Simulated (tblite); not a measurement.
## Geometry relaxation, with input and output: C$_{4}$H$_{4}$F$_{2}$

System: C$_{4}$H$_{4}$F$_{2}$.
Method: GFN2-xTB geometry optimisation, gas phase (tblite 0.8.0).

It belongs to a series of runs on one base structure; here: constitutional isomer.

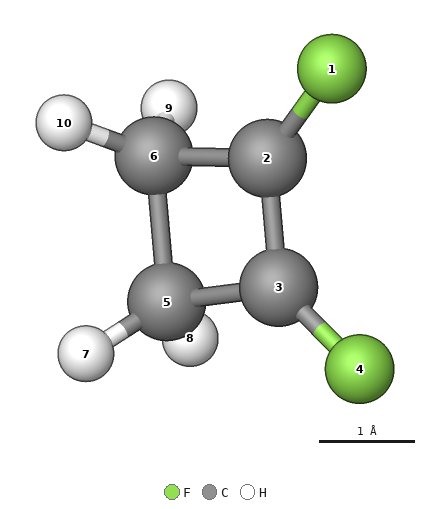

Figure 1. The starting structure (ball-and-stick view, seen at a tilt; atoms are numbered from 1 in the order of the input). Bond lengths as drawn: C–C 1.36 to 1.54 Å, C–F 1.34 Å and C–H 1.08 to 1.10 Å.

### Input
```
{"job": {"kind": "relax", "xc": "GFN2-xTB", "basis": "xTB"}, "charge": 0, "multiplicity": 1}
F      0.294400     2.430300    -0.196800
C      0.190800     1.100300    -0.102000
C      1.119100     0.103200    -0.056500
F      2.452200     0.096500    -0.127800
C      0.066700    -0.983400     0.075700
C     -0.980300     0.146000     0.028700
H      0.084600    -1.551000     0.998400
H      0.010100    -1.681200    -0.764200
H     -1.649700     0.105000    -0.826000
H     -1.578900     0.239000     0.947900
```

The first line tells a small driver script what to run in tblite; the rest is the geometry in Å.

Hardware: 1 CPU thread, shared host.

Launched with:
```bash
OMP_NUM_THREADS=1 python <driver script> task.json out
```

### Log
```
step      E/eV     max force
  0    -544.49466    2.155
  1    -544.52043    1.823
  2    -544.54959    0.314
  3    -544.55442    0.195
  4    -544.56110    0.208
  5    -544.56401    0.215
  6    -544.56840    0.146
  7    -544.56985    0.083
  8    -544.57062    0.061
  9    -544.57095    0.044
 10    -544.57114    0.032
 11    -544.57124    0.028
 12    -544.57129    0.016
 13    -544.57130    0.007
```

### Trajectory as extended XYZ (Å, eV, eV/Å), 14 frames, from step=0 to step=13
```
10
Properties=species:S:1:pos:R:3:forces:R:3 step=0 energy=-544.49466
F     0.2944    2.4303   -0.1968   -0.2750  -0.2260  -0.0020
C     0.1908    1.1003   -0.1020    1.3180  -1.5420   0.1610
C     1.1191    0.1032   -0.0565   -1.6440   1.3920  -0.0700
F     2.4522    0.0965   -0.1278   -0.1920  -0.2410   0.0470
C     0.0667   -0.9834    0.0757    0.4460  -0.0650  -0.3280
C    -0.9803    0.1460    0.0287   -0.0740   0.4040   0.3230
H     0.0846   -1.5510    0.9984    0.0870  -0.0090   0.1530
H     0.0101   -1.6812   -0.7642    0.0880   0.1090   0.0760
H    -1.6497    0.1050   -0.8260    0.0040   0.0790  -0.0560
H    -1.5789    0.2390    0.9479    0.2420   0.0990  -0.3040
10
Properties=species:S:1:pos:R:3:forces:R:3 step=1 energy=-544.52043
F     0.2905    2.4271   -0.1968   -0.2070  -0.7150   0.0360
C     0.2096    1.0782   -0.0997   -1.0370   1.4990   0.0300
C     1.0956    0.1231   -0.0575    1.3970  -1.1230  -0.0180
F     2.4494    0.0930   -0.1271   -0.7800  -0.1370   0.0650
C     0.0731   -0.9843    0.0710    0.1050  -0.0170   0.0310
C    -0.9813    0.1517    0.0333    0.0520   0.0870  -0.0610
H     0.0858   -1.5511    1.0006    0.1390   0.0790   0.0020
H     0.0114   -1.6797   -0.7631    0.1180   0.0450  -0.0490
H    -1.6497    0.1061   -0.8268    0.0860   0.1330   0.0330
H    -1.5755    0.2404    0.9436    0.1270   0.1480  -0.0690
10
Properties=species:S:1:pos:R:3:forces:R:3 step=2 energy=-544.54959
F     0.2884    2.4208   -0.1965   -0.2020  -0.1920   0.0030
C     0.2029    1.0885   -0.0992   -0.0370  -0.0980   0.0970
C     1.1049    0.1157   -0.0578   -0.1070  -0.0070  -0.0320
F     2.4426    0.0915   -0.1265   -0.2590  -0.1740   0.0380
C     0.0746   -0.9846    0.0708    0.0920   0.0600   0.0330
C    -0.9810    0.1531    0.0333    0.1280   0.0700  -0.0800
H     0.0871   -1.5504    1.0008    0.1250   0.0650   0.0030
H     0.0125   -1.6791   -0.7634    0.1020   0.0250  -0.0540
H    -1.6490    0.1074   -0.8266    0.0670   0.1180   0.0220
H    -1.5740    0.2417    0.9426    0.0910   0.1330  -0.0300
10
Properties=species:S:1:pos:R:3:forces:R:3 step=3 energy=-544.55442
F     0.2848    2.4167   -0.1964   -0.1860  -0.0520  -0.0030
C     0.2020    1.0878   -0.0976    0.0000  -0.1360   0.0730
C     1.1038    0.1153   -0.0584   -0.1560   0.0120  -0.0190
F     2.4375    0.0885   -0.1258   -0.0940  -0.1680   0.0290
C     0.0765   -0.9837    0.0710    0.0260   0.0040  -0.0020
C    -0.9791    0.1546    0.0323    0.0470   0.0090  -0.0270
H     0.0893   -1.5494    1.0010    0.1190   0.0590   0.0060
H     0.0143   -1.6786   -0.7642    0.1000   0.0370  -0.0270
H    -1.6478    0.1094   -0.8262    0.0580   0.1120   0.0030
H    -1.5723    0.2440    0.9418    0.0870   0.1240  -0.0320
10
Properties=species:S:1:pos:R:3:forces:R:3 step=4 energy=-544.56110
F     0.2739    2.4093   -0.1964   -0.1460   0.1480  -0.0090
C     0.1998    1.0846   -0.0932    0.0170  -0.0490   0.0080
C     1.0991    0.1137   -0.0596   -0.0590  -0.0040   0.0030
F     2.4275    0.0790   -0.1239    0.1480  -0.1440   0.0140
C     0.0797   -0.9832    0.0708   -0.1100  -0.0680  -0.0190
C    -0.9758    0.1568    0.0308   -0.0830  -0.1110   0.0320
H     0.0960   -1.5461    1.0016    0.0960   0.0300   0.0140
H     0.0199   -1.6765   -0.7659    0.0800   0.0170  -0.0150
H    -1.6445    0.1158   -0.8259    0.0220   0.0880  -0.0440
H    -1.5669    0.2511    0.9393    0.0350   0.0910   0.0160
10
Properties=species:S:1:pos:R:3:forces:R:3 step=5 energy=-544.56401
F     0.2665    2.4079   -0.1965   -0.1230   0.1590  -0.0050
C     0.1987    1.0832   -0.0911    0.0160   0.0110  -0.0230
C     1.0969    0.1125   -0.0602    0.0140  -0.0090   0.0090
F     2.4248    0.0723   -0.1228    0.1750  -0.1240   0.0100
C     0.0795   -0.9839    0.0706   -0.1130  -0.0650  -0.0230
C    -0.9755    0.1560    0.0304   -0.0970  -0.1030   0.0450
H     0.1007   -1.5441    1.0020    0.0740   0.0040   0.0220
H     0.0238   -1.6753   -0.7671    0.0600  -0.0070  -0.0160
H    -1.6426    0.1201   -0.8264   -0.0040   0.0670  -0.0630
H    -1.5640    0.2559    0.9386   -0.0020   0.0660   0.0440
10
Properties=species:S:1:pos:R:3:forces:R:3 step=6 energy=-544.56840
F     0.2508    2.4081   -0.1966   -0.0730   0.0880   0.0080
C     0.1969    1.0814   -0.0881    0.0150   0.0710  -0.0640
C     1.0941    0.1101   -0.0610    0.1010   0.0010   0.0140
F     2.4233    0.0579   -0.1205    0.1240  -0.0760   0.0060
C     0.0770   -0.9860    0.0699   -0.0330  -0.0220  -0.0130
C    -0.9765    0.1530    0.0303   -0.0660  -0.0090   0.0320
H     0.1104   -1.5407    1.0034    0.0230  -0.0380   0.0200
H     0.0318   -1.6739   -0.7698    0.0130  -0.0480  -0.0150
H    -1.6396    0.1291   -0.8289   -0.0410   0.0220  -0.0610
H    -1.5593    0.2655    0.9387   -0.0630   0.0100   0.0730
10
Properties=species:S:1:pos:R:3:forces:R:3 step=7 energy=-544.56985
F     0.2438    2.4099   -0.1966   -0.0480   0.0250   0.0130
C     0.1967    1.0816   -0.0881    0.0140   0.0490  -0.0620
C     1.0946    0.1095   -0.0611    0.0810   0.0130   0.0110
F     2.4250    0.0512   -0.1196    0.0560  -0.0500   0.0060
C     0.0755   -0.9870    0.0696    0.0270   0.0110  -0.0050
C    -0.9779    0.1517    0.0307   -0.0200   0.0480   0.0120
H     0.1144   -1.5401    1.0043    0.0010  -0.0410   0.0030
H     0.0350   -1.6743   -0.7710   -0.0060  -0.0480  -0.0010
H    -1.6392    0.1329   -0.8308   -0.0390   0.0050  -0.0300
H    -1.5588    0.2693    0.9402   -0.0650  -0.0120   0.0510
10
Properties=species:S:1:pos:R:3:forces:R:3 step=8 energy=-544.57062
F     0.2396    2.4116   -0.1963   -0.0310  -0.0140   0.0120
C     0.1971    1.0822   -0.0894    0.0120   0.0140  -0.0420
C     1.0960    0.1098   -0.0609    0.0340   0.0190   0.0050
F     2.4273    0.0472   -0.1191    0.0030  -0.0310   0.0060
C     0.0752   -0.9873    0.0694    0.0480   0.0290   0.0010
C    -0.9790    0.1520    0.0311    0.0160   0.0590  -0.0030
H     0.1162   -1.5407    1.0046   -0.0080  -0.0280  -0.0170
H     0.0363   -1.6754   -0.7716   -0.0120  -0.0280   0.0180
H    -1.6398    0.1346   -0.8322   -0.0210  -0.0010   0.0090
H    -1.5599    0.2707    0.9419   -0.0420  -0.0190   0.0110
10
Properties=species:S:1:pos:R:3:forces:R:3 step=9 energy=-544.57095
F     0.2377    2.4124   -0.1959   -0.0200  -0.0160   0.0080
C     0.1976    1.0827   -0.0908    0.0090  -0.0040  -0.0220
C     1.0972    0.1103   -0.0607    0.0040   0.0150   0.0000
F     2.4286    0.0452   -0.1188   -0.0130  -0.0200   0.0060
C     0.0759   -0.9869    0.0693    0.0330   0.0270   0.0030
C    -0.9793    0.1531    0.0313    0.0270   0.0340  -0.0070
H     0.1166   -1.5416    1.0044   -0.0070  -0.0130  -0.0270
H     0.0364   -1.6764   -0.7714   -0.0100  -0.0070   0.0280
H    -1.6405    0.1352   -0.8327   -0.0060   0.0000   0.0290
H    -1.5612    0.2707    0.9428   -0.0160  -0.0150  -0.0180
10
Properties=species:S:1:pos:R:3:forces:R:3 step=10 energy=-544.57114
F     0.2362    2.4125   -0.1956   -0.0120  -0.0030   0.0040
C     0.1980    1.0830   -0.0921    0.0050  -0.0060  -0.0060
C     1.0980    0.1109   -0.0605   -0.0080   0.0070  -0.0030
F     2.4292    0.0437   -0.1186   -0.0090  -0.0120   0.0040
C     0.0769   -0.9862    0.0692    0.0080   0.0160   0.0020
C    -0.9790    0.1543    0.0313    0.0210   0.0020  -0.0050
H     0.1166   -1.5423    1.0038   -0.0040  -0.0020  -0.0240
H     0.0363   -1.6771   -0.7707   -0.0060   0.0060   0.0270
H    -1.6411    0.1354   -0.8323    0.0020   0.0010   0.0320
H    -1.5623    0.2704    0.9429    0.0030  -0.0090  -0.0310
10
Properties=species:S:1:pos:R:3:forces:R:3 step=11 energy=-544.57124
F     0.2351    2.4124   -0.1953   -0.0060   0.0090   0.0000
C     0.1983    1.0832   -0.0928    0.0020   0.0000   0.0020
C     1.0984    0.1112   -0.0605   -0.0070   0.0000  -0.0040
F     2.4292    0.0426   -0.1183    0.0000  -0.0060   0.0030
C     0.0775   -0.9856    0.0692   -0.0080   0.0040   0.0010
C    -0.9785    0.1550    0.0313    0.0110  -0.0150  -0.0020
H     0.1167   -1.5427    1.0030   -0.0020   0.0020  -0.0140
H     0.0362   -1.6773   -0.7698   -0.0030   0.0090   0.0170
H    -1.6413    0.1357   -0.8316    0.0030   0.0010   0.0220
H    -1.5627    0.2701    0.9423    0.0100  -0.0050  -0.0260
10
Properties=species:S:1:pos:R:3:forces:R:3 step=12 energy=-544.57129
F     0.2342    2.4125   -0.1952   -0.0020   0.0120  -0.0010
C     0.1984    1.0833   -0.0931    0.0010   0.0050   0.0050
C     1.0985    0.1114   -0.0606   -0.0010  -0.0020  -0.0030
F     2.4292    0.0418   -0.1181    0.0050  -0.0030   0.0020
C     0.0778   -0.9852    0.0692   -0.0090  -0.0020   0.0000
C    -0.9780    0.1551    0.0312    0.0030  -0.0140  -0.0010
H     0.1167   -1.5428    1.0024   -0.0010   0.0020  -0.0020
H     0.0361   -1.6773   -0.7691   -0.0030   0.0050   0.0050
H    -1.6413    0.1359   -0.8308    0.0000  -0.0010   0.0080
H    -1.5627    0.2700    0.9416    0.0090  -0.0020  -0.0130
10
Properties=species:S:1:pos:R:3:forces:R:3 step=13 energy=-544.57130
F     0.2339    2.4127   -0.1952   -0.0010   0.0070  -0.0010
C     0.1985    1.0834   -0.0931    0.0010   0.0050   0.0040
C     1.0985    0.1114   -0.0607    0.0010  -0.0010  -0.0020
F     2.4292    0.0414   -0.1180    0.0030  -0.0020   0.0020
C     0.0777   -0.9851    0.0693   -0.0030  -0.0030   0.0000
C    -0.9777    0.1549    0.0311    0.0000  -0.0050  -0.0010
H     0.1168   -1.5428    1.0022   -0.0010   0.0010   0.0030
H     0.0361   -1.6772   -0.7688   -0.0030   0.0010  -0.0020
H    -1.6413    0.1359   -0.8304   -0.0030  -0.0020   0.0000
H    -1.5626    0.2700    0.9412    0.0050  -0.0020  -0.0030
```

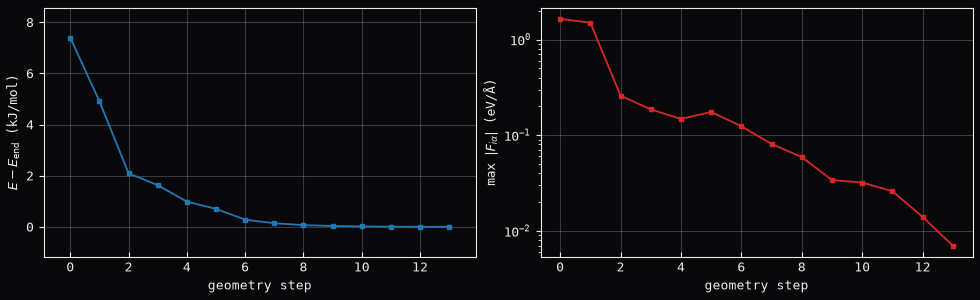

Figure 2. Progress of the relaxation, step by step (steps are counted from 0).

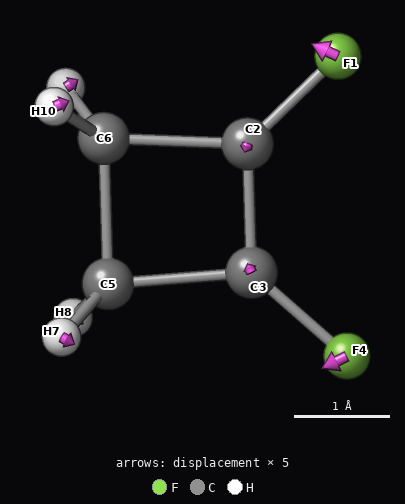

Figure 3. The starting structure with the displacements as pink arrows, magnified 5 times (ball-and-stick view, seen on its broad side). The two geometries are laid on each other by the best rigid fit. F1 moves most after the best rigid fit: 0.063 Å. By element the largest moves are F 0.063 Å, H 0.036 Å, C 0.023 Å. Among the contacts that change: C2–C3 1.363 → 1.325 Å, C5–C6 1.541 → 1.554 Å, C6–H10 1.101 → 1.088 Å, C2–C6 1.516 → 1.504 Å. Among the angles that change: F1–C2–C6 133.8° → 130.0°, F1–C2–C3 132.6° → 135.6°. Over 13 geometry steps the energy falls by 7.39 kJ/mol. The largest force component goes from 1.6 to 0.007 eV/Å. (Atoms are counted from 1 in the order of the input.)

### Results in brief

| quantity | value |
| --- | --- |
| outcome | converged |
| total energy | −544.5713 eV |
| peak memory | 0.18 GiB |

Time and hardware: the GFN2-xTB geometry optimisation behind this (10 atoms in its input) took 0.14 s on one thread of Intel Xeon at 2.5 GHz. The machine was shared, so the time is rough.
